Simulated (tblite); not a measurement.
## Geometry relaxation of C$_{5}$H$_{8}$Si (part 1 of 2)

System: C$_{5}$H$_{8}$Si.
Method: GFN2-xTB geometry optimisation, gas phase (tblite 0.8.0).

It belongs to a series of runs on one base structure; here: H on C replaced by ethynyl.

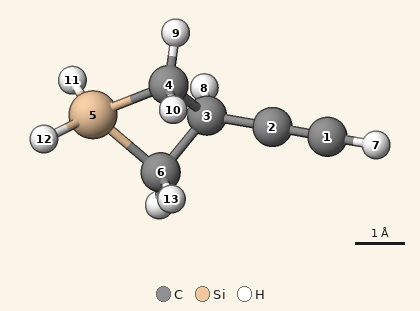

The starting structure (ball-and-stick view, seen at a tilt; atoms are numbered from 1 in the order of the input). Bond lengths as drawn: C–C 1.21 to 1.52 Å, C–H 1.06 to 1.13 Å, C–Si 1.85 to 1.86 Å and H–Si 1.44 to 1.47 Å.

**Input file**
```
{"job": {"kind": "relax", "xc": "GFN2-xTB", "basis": "xTB"}, "charge": 0, "multiplicity": 1}
C      2.905400    -0.437800     0.048800
C      1.739600    -0.156800    -0.074600
C      0.347100     0.170100    -0.226100
C     -0.180600     0.841600     1.028900
Si    -1.905900     0.338800     0.530400
C     -0.651900    -0.938600     0.054400
H      3.936200    -0.675300     0.146000
H      0.154800     0.761100    -1.149500
H      0.033600     1.912700     1.001300
H      0.067400     0.317300     1.994200
H     -2.500600     1.094000    -0.577800
H     -2.769600    -0.105400     1.597600
H     -0.294100    -1.516700     0.941600
H     -0.882200    -1.605400    -0.777200
```

The first line tells a small driver script what to run in tblite; the rest is the geometry in Å.

Launch command:
```bash
OMP_NUM_THREADS=1 python <driver script> task.json out
```

**Output**
```
step      E/eV     max force
  0    -445.66828    2.972
  1    -445.90172    1.856
  2    -445.98118    4.344
  3    -446.19018    1.012
  4    -446.26190    0.821
  5    -446.29263    0.461
  6    -446.31508    0.449
  7    -446.34429    0.457
  8    -446.36122    0.401
  9    -446.37439    0.372
 10    -446.38715    0.436
 11    -446.40279    0.486
 12    -446.41796    0.376
 13    -446.43012    0.265
 14    -446.43815    0.205
 15    -446.44388    0.264
 16    -446.45001    0.242
 17    -446.45692    0.212
 18    -446.46347    0.194
 19    -446.46789    0.152
 20    -446.47086    0.153
 21    -446.47410    0.131
 22    -446.47779    0.149
 23    -446.48120    0.167
 24    -446.48371    0.150
 25    -446.48572    0.132
 26    -446.48810    0.129
 27    -446.49167    0.176
 28    -446.49667    0.181
 29    -446.50221    0.162
 30    -446.50644    0.161
 31    -446.50980    0.157
 32    -446.51430    0.188
 33    -446.51896    0.175
 34    -446.52242    0.154
 35    -446.52582    0.161
 36    -446.52994    0.149
 37    -446.53400    0.177
 38    -446.53843    0.214
 39    -446.54204    0.132
 40    -446.54424    0.119
 41    -446.54557    0.108
 42    -446.54682    0.096
 43    -446.54799    0.104
 44    -446.54910    0.094
 45    -446.55088    0.095
 46    -446.55183    0.089
 47    -446.55271    0.068
 48    -446.55340    0.064
 49    -446.55411    0.084
 50    -446.55486    0.069
 51    -446.55562    0.071
 52    -446.55629    0.059
 53    -446.55675    0.040
 54    -446.55702    0.040
 55    -446.55721    0.036
 56    -446.55740    0.036
 57    -446.55757    0.045
 58    -446.55773    0.038
 59    -446.55786    0.033
 60    -446.55795    0.022
 61    -446.55800    0.020
 62    -446.55805    0.022
 63    -446.55812    0.025
 64    -446.55821    0.029
 65    -446.55830    0.021
 66    -446.55836    0.016
 67    -446.55840    0.018
 68    -446.55845    0.020
 69    -446.55853    0.027
 70    -446.55862    0.026
 71    -446.55870    0.022
 72    -446.55876    0.020
 73    -446.55881    0.018
 74    -446.55886    0.020
 75    -446.55891    0.017
 76    -446.55894    0.009
```

**Trajectory as extended XYZ (Å, eV, eV/Å), 35 of the 77 frames kept, from step=0 to step=76**
```
14
Properties=species:S:1:pos:R:3:forces:R:3 step=0 energy=-445.66828
C     2.9054   -0.4378    0.0488   -0.3530   0.0890  -0.0810
C     1.7396   -0.1568   -0.0746    1.0320  -0.3780  -0.4320
C     0.3471    0.1701   -0.2261    0.5330  -0.4240   0.9150
C    -0.1806    0.8416    1.0289    0.2120   2.7760   0.9430
Si   -1.9059    0.3388    0.5304   -1.3090   0.1150   0.4370
C    -0.6519   -0.9386    0.0544    0.0240  -2.5200  -1.5760
H     3.9362   -0.6753    0.1460   -0.4930   0.1120   0.0280
H     0.1548    0.7611   -1.1495    0.1190  -0.4580   0.5870
H     0.0336    1.9127    1.0013    0.3650   0.0320   0.8560
H     0.0674    0.3173    1.9942    0.3160   0.9260  -1.0990
H    -2.5006    1.0940   -0.5778    0.0400  -0.1050   0.1700
H    -2.7696   -0.1054    1.5976   -0.4210   0.0730   0.1890
H    -0.2941   -1.5167    0.9416   -0.3600   0.1690  -0.9410
H    -0.8822   -1.6054   -0.7772    0.2950  -0.4080   0.0040
14
Properties=species:S:1:pos:R:3:forces:R:3 step=2 energy=-445.98118
C     2.9280   -0.4431    0.0497   -4.2050   0.9720  -0.4900
C     1.7400   -0.1624   -0.0945    3.7350  -1.0100   0.3060
C     0.3620    0.1550   -0.1895   -0.8640   0.1940   0.2030
C    -0.1836    0.9164    1.0516   -0.7110  -0.7960  -0.6840
Si   -1.9361    0.3368    0.5444    0.6930  -0.4240   0.0230
C    -0.6514   -1.0009    0.0128   -0.1890   1.2530   0.3710
H     3.9172   -0.6709    0.1469    1.1670  -0.2650   0.1210
H     0.1609    0.7410   -1.1240    0.1430  -0.4710   0.6080
H     0.0523    1.9329    1.0349    0.5630   1.4310   0.5440
H     0.0807    0.3556    1.9546    0.3200   0.6800  -0.1320
H    -2.5004    1.0907   -0.5720   -0.0700  -0.0460   0.0930
H    -2.7895   -0.1034    1.6081   -0.5220   0.0030   0.3320
H    -0.3078   -1.5151    0.9065   -0.1630  -0.5070  -0.2730
H    -0.8730   -1.6330   -0.7917    0.1040  -1.0140  -1.0210
14
Properties=species:S:1:pos:R:3:forces:R:3 step=4 energy=-446.26190
C     2.9106   -0.4397    0.0462    0.6630  -0.1760   0.0900
C     1.7590   -0.1757   -0.1068   -0.8020   0.0520   0.1670
C     0.3561    0.1501   -0.1610   -0.0650   0.0860  -0.2740
C    -0.2061    0.9476    1.0378    0.1510  -0.0030  -0.2950
Si   -1.9336    0.3191    0.5549    0.0240  -0.2230   0.0370
C    -0.6612   -1.0004   -0.0098   -0.1780   0.2510   0.0190
H     3.9261   -0.6729    0.1495    0.0910  -0.0160  -0.0360
H     0.1706    0.7108   -1.0855    0.0350  -0.0600  -0.0300
H     0.0821    1.9888    1.0767    0.0440   0.1230   0.1470
H     0.1022    0.4045    1.9290    0.1600   0.4280   0.2280
H    -2.5027    1.0858   -0.5635   -0.0370  -0.1300   0.1950
H    -2.8211   -0.1012    1.6258   -0.2020   0.0900   0.0240
H    -0.3227   -1.5362    0.8757   -0.1910  -0.4750  -0.1920
H    -0.8599   -1.6811   -0.8311    0.3080   0.0510  -0.0800
14
Properties=species:S:1:pos:R:3:forces:R:3 step=7 energy=-446.34429
C     2.9154   -0.4445    0.0473   -0.2960   0.0270  -0.0190
C     1.7475   -0.1941   -0.0844    0.4020  -0.1390   0.1680
C     0.3500    0.1491   -0.1645    0.1010  -0.0370   0.0770
C    -0.1996    0.9738    1.0169   -0.0170   0.0320   0.3130
Si   -1.9366    0.2942    0.5716    0.0020   0.1640   0.1790
C    -0.6769   -0.9976   -0.0246    0.2280  -0.2850   0.0230
H     3.9380   -0.6751    0.1461   -0.1450   0.0240  -0.0370
H     0.1768    0.6971   -1.0880    0.0240   0.0510  -0.2650
H     0.0970    2.0222    1.1061   -0.1650  -0.1550  -0.3230
H     0.1306    0.4824    1.9363    0.0370   0.1230   0.0360
H    -2.5101    1.0666   -0.5351   -0.0940  -0.0800   0.0940
H    -2.8600   -0.0883    1.6356   -0.0340   0.0640  -0.0500
H    -0.3554   -1.5983    0.8318   -0.0870  -0.1070  -0.1100
H    -0.8175   -1.6882   -0.8573    0.0460   0.3180  -0.0870
14
Properties=species:S:1:pos:R:3:forces:R:3 step=9 energy=-446.37439
C     2.9152   -0.4490    0.0489   -0.0980  -0.0100   0.0110
C     1.7466   -0.2057   -0.0614    0.0640   0.0290  -0.0430
C     0.3531    0.1486   -0.1673    0.0250   0.0190   0.1930
C    -0.1950    0.9777    1.0210   -0.1150  -0.0430   0.0810
Si   -1.9334    0.2918    0.5883    0.1150   0.0530   0.0780
C    -0.6716   -1.0030   -0.0247    0.0990   0.0370  -0.0080
H     3.9354   -0.6750    0.1417   -0.0090  -0.0240   0.0040
H     0.1810    0.6963   -1.1091    0.1210  -0.1820   0.1870
H     0.0894    2.0239    1.0930   -0.1290   0.0750  -0.3410
H     0.1451    0.5209    1.9505    0.0720  -0.0590   0.0360
H    -2.5199    1.0524   -0.5157   -0.0970  -0.0300   0.0370
H    -2.8775   -0.0780    1.6351   -0.0200   0.0270   0.0120
H    -0.3738   -1.6366    0.8103    0.0770  -0.0370   0.0370
H    -0.7952   -1.6648   -0.8727   -0.1060   0.1450  -0.2840
14
Properties=species:S:1:pos:R:3:forces:R:3 step=11 energy=-446.40279
C     2.9126   -0.4556    0.0522    0.2670  -0.0730   0.0500
C     1.7470   -0.2130   -0.0426   -0.2770   0.1620  -0.0840
C     0.3590    0.1482   -0.1536   -0.0640  -0.0420   0.1130
C    -0.1967    0.9801    1.0333    0.0680  -0.0010  -0.1600
Si   -1.9237    0.2933    0.6102   -0.0180  -0.1890  -0.1080
C    -0.6592   -1.0086   -0.0263   -0.1910   0.1570  -0.0370
H     3.9310   -0.6770    0.1375    0.1260  -0.0700   0.0220
H     0.1951    0.6811   -1.1139    0.1160  -0.1960   0.4290
H     0.0694    2.0298    1.0500   -0.0950   0.1750  -0.1770
H     0.1648    0.5531    1.9673    0.0680  -0.0420   0.0310
H    -2.5375    1.0360   -0.4934   -0.0410  -0.0070   0.0350
H    -2.8950   -0.0656    1.6353    0.0250  -0.0030   0.0600
H    -0.3847   -1.6758    0.7913    0.1510   0.0240  -0.0320
H    -0.7828   -1.6266   -0.9094   -0.1340   0.1040  -0.1400
14
Properties=species:S:1:pos:R:3:forces:R:3 step=13 energy=-446.43012
C     2.9138   -0.4642    0.0573    0.1990  -0.0520   0.0520
C     1.7483   -0.2145   -0.0285   -0.0230   0.0410   0.0660
C     0.3623    0.1422   -0.1272   -0.0070  -0.1320  -0.0190
C    -0.1961    0.9887    1.0411    0.0890   0.0230  -0.1520
Si   -1.9181    0.2838    0.6276   -0.1250  -0.1960  -0.1280
C    -0.6570   -1.0129   -0.0331   -0.2230   0.0410  -0.0090
H     3.9334   -0.6836    0.1349    0.1180  -0.0680   0.0080
H     0.2172    0.6526   -1.0901   -0.0090   0.0670   0.1680
H     0.0432    2.0479    0.9953   -0.0770   0.0120  -0.0020
H     0.1898    0.5875    1.9805   -0.0120   0.1180  -0.0420
H    -2.5586    1.0185   -0.4680    0.0090   0.0060   0.0170
H    -2.9120   -0.0533    1.6406    0.0910  -0.0390   0.0770
H    -0.3869   -1.7117    0.7645    0.0930   0.0650  -0.1800
H    -0.7801   -1.5816   -0.9569   -0.1230   0.1130   0.1440
14
Properties=species:S:1:pos:R:3:forces:R:3 step=16 energy=-446.45001
C     2.9261   -0.4731    0.0658   -0.0810   0.0020   0.0310
C     1.7580   -0.2171   -0.0108    0.1760  -0.1400   0.0890
C     0.3661    0.1272   -0.1128    0.0740   0.0720  -0.0390
C    -0.1950    0.9936    1.0324   -0.1410  -0.0080   0.0500
Si   -1.9253    0.2635    0.6288    0.0080   0.1260   0.0840
C    -0.6716   -1.0115   -0.0375    0.1640  -0.0440  -0.0190
H     3.9481   -0.6951    0.1345    0.0300  -0.0270   0.0100
H     0.2289    0.6461   -1.0632   -0.0060   0.1380  -0.1260
H     0.0194    2.0594    0.9619   -0.0470  -0.0860  -0.0140
H     0.2019    0.6239    1.9817   -0.0740   0.1310  -0.0550
H    -2.5711    1.0092   -0.4528   -0.0180   0.0130  -0.0400
H    -2.9114   -0.0520    1.6541    0.0780  -0.0780   0.0880
H    -0.3791   -1.7282    0.7296   -0.0030  -0.0560  -0.0440
H    -0.7959   -1.5462   -0.9739   -0.1610  -0.0420  -0.0160
14
Properties=species:S:1:pos:R:3:forces:R:3 step=18 energy=-446.46347
C     2.9404   -0.4847    0.0783   -0.0460  -0.0100   0.0260
C     1.7709   -0.2313    0.0185   -0.0660  -0.0490  -0.0370
C     0.3768    0.1201   -0.1053    0.0080   0.1640  -0.0050
C    -0.2030    0.9963    1.0268   -0.0500   0.0480   0.0230
Si   -1.9297    0.2535    0.6394    0.1030   0.1110   0.0740
C    -0.6717   -1.0117   -0.0427    0.1450   0.0220  -0.0840
H     3.9640   -0.7086    0.1341   -0.0160  -0.0200   0.0380
H     0.2410    0.6525   -1.0535    0.1160  -0.0020  -0.0420
H    -0.0102    2.0618    0.9250   -0.0280   0.0080  -0.0270
H     0.2093    0.6765    1.9839   -0.0820   0.0180   0.0190
H    -2.5866    0.9984   -0.4375   -0.0190  -0.0010  -0.0320
H    -2.9063   -0.0558    1.6745    0.0690  -0.0920   0.0950
H    -0.3750   -1.7578    0.6895   -0.0110  -0.0820   0.0480
H    -0.8206   -1.5096   -0.9930   -0.1240  -0.1150  -0.0950
14
Properties=species:S:1:pos:R:3:forces:R:3 step=20 energy=-446.47086
C     2.9466   -0.4924    0.0875    0.0000  -0.0200   0.0220
C     1.7761   -0.2419    0.0332   -0.1310   0.0470  -0.0630
C     0.3841    0.1232   -0.1003   -0.0290   0.0220  -0.0210
C    -0.2096    1.0014    1.0250    0.0760   0.0480  -0.0430
Si   -1.9278    0.2529    0.6488    0.0440  -0.0370  -0.0130
C    -0.6650   -1.0118   -0.0505   -0.0520   0.0470  -0.0350
H     3.9716   -0.7181    0.1365   -0.0740  -0.0190   0.0480
H     0.2554    0.6571   -1.0496    0.1440  -0.0270  -0.0160
H    -0.0302    2.0640    0.9009   -0.0060   0.1150  -0.0090
H     0.2078    0.7081    1.9854   -0.0550  -0.0250   0.0770
H    -2.5965    0.9921   -0.4305    0.0070  -0.0330   0.0300
H    -2.8969   -0.0643    1.6925    0.1030  -0.0700   0.0490
H    -0.3722   -1.7772    0.6670   -0.0150   0.0060  -0.0140
H    -0.8440   -1.4937   -1.0078   -0.0100  -0.0520  -0.0120
14
Properties=species:S:1:pos:R:3:forces:R:3 step=22 energy=-446.47779
C     2.9447   -0.4970    0.0950   -0.0400  -0.0140   0.0140
C     1.7741   -0.2464    0.0340    0.0060   0.0480  -0.0010
C     0.3865    0.1295   -0.1011   -0.0240  -0.1130  -0.0510
C    -0.2103    1.0096    1.0210    0.0580   0.0180  -0.0220
Si   -1.9233    0.2533    0.6523   -0.0460  -0.0870  -0.0390
C    -0.6625   -1.0090   -0.0596   -0.1440  -0.0050   0.0380
H     3.9695   -0.7259    0.1439   -0.0930  -0.0200   0.0480
H     0.2763    0.6621   -1.0509    0.0630   0.0120  -0.0600
H    -0.0406    2.0733    0.8913    0.0210   0.0910   0.0030
H     0.1962    0.7212    1.9888   -0.0090  -0.0030   0.0200
H    -2.5997    0.9882   -0.4283    0.0070  -0.0530   0.0790
H    -2.8762   -0.0805    1.7102    0.1230  -0.0360  -0.0090
H    -0.3701   -1.7822    0.6549   -0.0200   0.0970  -0.0730
H    -0.8654   -1.4968   -1.0135    0.1000   0.0650   0.0530
14
Properties=species:S:1:pos:R:3:forces:R:3 step=25 energy=-446.48572
C     2.9387   -0.5057    0.1067   -0.0410  -0.0180   0.0110
C     1.7703   -0.2495    0.0394    0.0040  -0.0130   0.0340
C     0.3865    0.1290   -0.1068   -0.0100   0.0400   0.0040
C    -0.2083    1.0216    1.0128   -0.0660   0.0020  -0.0140
Si   -1.9202    0.2459    0.6565    0.0000   0.0410   0.0250
C    -0.6713   -1.0045   -0.0685    0.0490   0.0100  -0.0170
H     3.9601   -0.7392    0.1585   -0.0090  -0.0320   0.0550
H     0.3080    0.6670   -1.0586   -0.0640  -0.0280  -0.0170
H    -0.0525    2.0916    0.8764    0.0360  -0.0940   0.0010
H     0.1848    0.7450    1.9932    0.0350   0.0180  -0.1260
H    -2.6066    0.9755   -0.4141   -0.0590  -0.0130   0.0280
H    -2.8402   -0.1036    1.7329    0.0500  -0.0410   0.0280
H    -0.3714   -1.7853    0.6304   -0.0040   0.0510   0.0210
H    -0.8784   -1.4883   -1.0211    0.0810   0.0750  -0.0340
14
Properties=species:S:1:pos:R:3:forces:R:3 step=27 energy=-446.49167
C     2.9340   -0.5187    0.1200    0.0390  -0.0330   0.0250
C     1.7680   -0.2550    0.0575   -0.1050  -0.0060  -0.0010
C     0.3874    0.1281   -0.1071    0.0180   0.1540   0.0340
C    -0.2131    1.0312    1.0046   -0.0250  -0.0050  -0.0720
Si   -1.9185    0.2390    0.6671    0.0340   0.0540   0.0160
C    -0.6752   -0.9999   -0.0767    0.1350   0.0870  -0.0720
H     3.9533   -0.7561    0.1751    0.0250  -0.0400   0.0630
H     0.3296    0.6643   -1.0642   -0.0980  -0.0610   0.0550
H    -0.0670    2.0988    0.8487    0.0280  -0.0500  -0.0090
H     0.1877    0.7814    1.9874    0.0520  -0.0280  -0.0920
H    -2.6255    0.9578   -0.3902   -0.1110   0.0390  -0.0360
H    -2.8100   -0.1226    1.7558   -0.0230  -0.0660   0.1070
H    -0.3743   -1.7942    0.6008    0.0200  -0.0270   0.0870
H    -0.8768   -1.4545   -1.0409    0.0100  -0.0180  -0.1020
14
Properties=species:S:1:pos:R:3:forces:R:3 step=29 energy=-446.50221
C     2.9227   -0.5490    0.1519    0.0810  -0.0320   0.0490
C     1.7610   -0.2671    0.0935   -0.0660   0.0300  -0.0280
C     0.3919    0.1371   -0.1056    0.0520   0.0900  -0.0210
C    -0.2251    1.0536    0.9816    0.0900   0.0030  -0.0660
Si   -1.9149    0.2283    0.6887   -0.0390  -0.0310  -0.0150
C    -0.6739   -0.9851   -0.1013    0.0760   0.0800  -0.0600
H     3.9389   -0.7977    0.2191    0.0160  -0.0500   0.0680
H     0.3700    0.6571   -1.0718   -0.1180   0.0040   0.0450
H    -0.0961    2.1128    0.7888    0.0050   0.1150  -0.0370
H     0.1936    0.8538    1.9646    0.0760  -0.0910   0.0270
H    -2.6751    0.9244   -0.3439   -0.1460   0.0630  -0.0320
H    -2.7383   -0.1743    1.8172   -0.0350  -0.0430   0.0810
H    -0.3764   -1.8075    0.5431    0.0260  -0.0420   0.0410
H    -0.8788   -1.3869   -1.0881   -0.0170  -0.0950  -0.0520
14
Properties=species:S:1:pos:R:3:forces:R:3 step=31 energy=-446.50980
C     2.9109   -0.5742    0.1810    0.0190  -0.0070   0.0600
C     1.7537   -0.2727    0.1145    0.0990   0.0360  -0.0360
C     0.3963    0.1510   -0.1107    0.0240  -0.0450  -0.0640
C    -0.2307    1.0731    0.9581    0.0470   0.0210   0.0150
Si   -1.9158    0.2204    0.7014   -0.0450  -0.0420  -0.0160
C    -0.6698   -0.9678   -0.1250   -0.0350  -0.0090   0.0200
H     3.9228   -0.8359    0.2654    0.0000  -0.0550   0.0660
H     0.3937    0.6554   -1.0802   -0.0910   0.1110  -0.0630
H    -0.1125    2.1295    0.7475   -0.0170   0.1410  -0.0420
H     0.1969    0.8947    1.9402    0.0830  -0.0790   0.0800
H    -2.7226    0.9034   -0.3109   -0.1130   0.0160   0.0680
H    -2.6688   -0.2266    1.8724    0.0090   0.0290  -0.0620
H    -0.3747   -1.8046    0.5054    0.0230  -0.0160  -0.0310
H    -0.8802   -1.3465   -1.1213   -0.0020  -0.0990   0.0060
14
Properties=species:S:1:pos:R:3:forces:R:3 step=34 energy=-446.52242
C     2.9014   -0.5785    0.1966   -0.0470   0.0130   0.0390
C     1.7523   -0.2567    0.0918    0.0840   0.0480  -0.0920
C     0.3945    0.1669   -0.1363   -0.0480  -0.0210  -0.0330
C    -0.2229    1.0791    0.9477   -0.0440  -0.0080   0.0640
Si   -1.9214    0.2255    0.6901    0.0920   0.0730  -0.0230
C    -0.6655   -0.9566   -0.1312   -0.0440  -0.1120   0.0030
H     3.9062   -0.8556    0.3059    0.0220  -0.0490   0.0590
H     0.3605    0.6741   -1.1043    0.0220   0.0750  -0.0370
H    -0.0900    2.1456    0.7648   -0.0320  -0.0990   0.0310
H     0.2061    0.8475    1.9244    0.0020   0.0730  -0.0530
H    -2.7570    0.9131   -0.3036   -0.0250  -0.0470   0.1440
H    -2.6359   -0.2508    1.8771   -0.0030   0.0640  -0.1070
H    -0.3685   -1.7712    0.5282    0.0440  -0.0130  -0.0190
H    -0.8604   -1.3828   -1.1132   -0.0220   0.0020   0.0240
14
Properties=species:S:1:pos:R:3:forces:R:3 step=36 energy=-446.52994
C     2.8971   -0.5901    0.2197   -0.0260   0.0080   0.0210
C     1.7565   -0.2480    0.0852   -0.0640   0.0430  -0.1190
C     0.3939    0.1734   -0.1510    0.0280   0.0530   0.0100
C    -0.2233    1.0874    0.9413    0.0510  -0.0580  -0.0930
Si   -1.9161    0.2272    0.6907    0.0330  -0.0230   0.0430
C    -0.6669   -0.9561   -0.1408    0.0850   0.0520  -0.0500
H     3.8985   -0.8829    0.3426   -0.0690  -0.0050   0.0470
H     0.3564    0.6898   -1.1200    0.0420  -0.0470   0.1070
H    -0.0958    2.1546    0.7517   -0.0320  -0.1360   0.0510
H     0.2183    0.8574    1.9125   -0.0220   0.0860  -0.0490
H    -2.7953    0.9032   -0.2696    0.0040  -0.0240   0.0990
H    -2.6060   -0.2668    1.8857   -0.0080   0.0660  -0.0930
H    -0.3622   -1.7702    0.5148    0.0390  -0.0130  -0.0030
H    -0.8558   -1.3795   -1.1248   -0.0610   0.0000   0.0270
14
Properties=species:S:1:pos:R:3:forces:R:3 step=38 energy=-446.53843
C     2.8860   -0.6148    0.2614   -0.0800   0.0280  -0.0130
C     1.7596   -0.2415    0.0852   -0.0040  -0.0550  -0.0300
C     0.3985    0.1831   -0.1636    0.0980   0.0390   0.0050
C    -0.2250    1.1024    0.9212    0.0760  -0.0880  -0.1180
Si   -1.9050    0.2207    0.7038   -0.0340  -0.1290   0.0220
C    -0.6643   -0.9493   -0.1641    0.1390   0.1610  -0.0230
H     3.8801   -0.9315    0.4028   -0.1510   0.0450   0.0290
H     0.3790    0.7028   -1.1305   -0.0040  -0.0620   0.0740
H    -0.1240    2.1637    0.7085   -0.0110   0.0060   0.0070
H     0.2319    0.9125    1.8912    0.0000   0.0190   0.0150
H    -2.8567    0.8737   -0.2007    0.0500  -0.0030   0.0580
H    -2.5447   -0.2978    1.9124   -0.0340   0.0400  -0.0200
H    -0.3515   -1.7804    0.4673    0.0200   0.0210  -0.0250
H    -0.8644   -1.3441   -1.1570   -0.0660  -0.0230   0.0190
```

The GFN2-xTB geometry optimisation behind this (14 atoms in its input) took 0.68 s of wall time on one thread of Arm Neoverse N1, with a peak memory of 0.18 GiB. The host was shared with other jobs, which can slow a run.
